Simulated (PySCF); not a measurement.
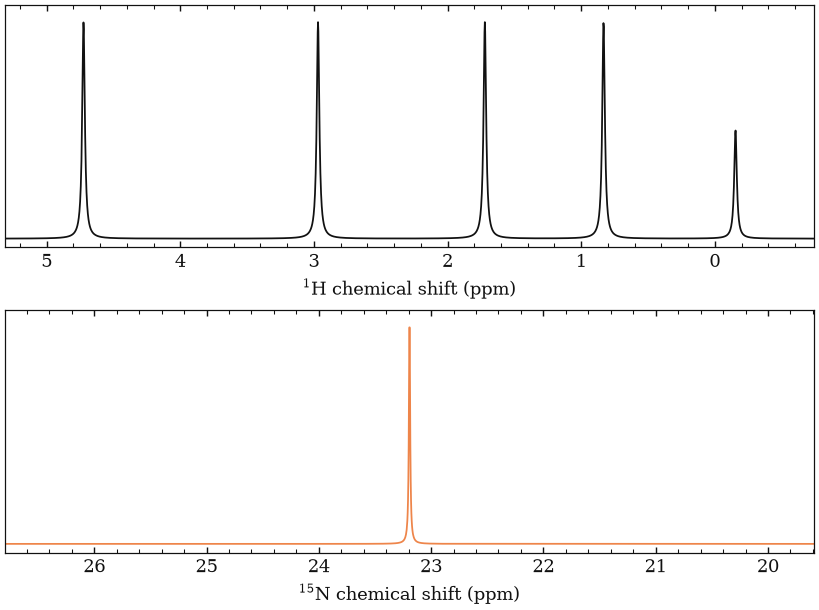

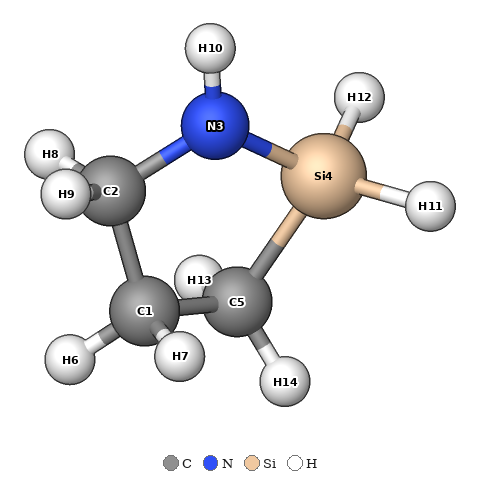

Spectrum and numbered structure of C₃H₉NSi, SMILES C1CN[SiH2]C1. GIAO shifts, CAM-B3LYP/pcSseg-1 with PySCF, at a PBE0-D3(BJ)/def2-SVP geometry (no frequency check), against TMS for ¹H and NH₃ for ¹⁵N computed at the same level (¹⁵N: a single molecule, while the usual scales start at liquid NH₃ or nitromethane; multiply bonded nitrogen can come out tens of ppm too deshielded). Gas phase, fully decoupled, line heights follow the number of nuclei, widths are arbitrary (no quadrupolar broadening); values of one conformer, averaged over nuclei that symmetry, rotation about single bonds, ring flips or inversion at nitrogen exchange, these motions taken as fast; other conformers aren't averaged in. Protons on N, O or S are those of the isolated molecule, without hydrogen bonds to neighbours or exchange.

**Which atoms give which ¹H line?**

```
δ (ppm)  nuclei     atoms
   4.72       2  H11, H12
   2.97       2    H8, H9
   1.72       2    H6, H7
   0.83       2  H13, H14
  −0.15       1       H10
```

**Where does the ¹⁵N line lie?**

At 23.2 ppm (N3).

Timing: the CAM-B3LYP/pcSseg-1 NMR shielding run behind this (14 atoms in its input) took 14 s of wall time on one thread of Arm Neoverse V2, with a peak memory of 0.71 GiB. The host was shared with other jobs.
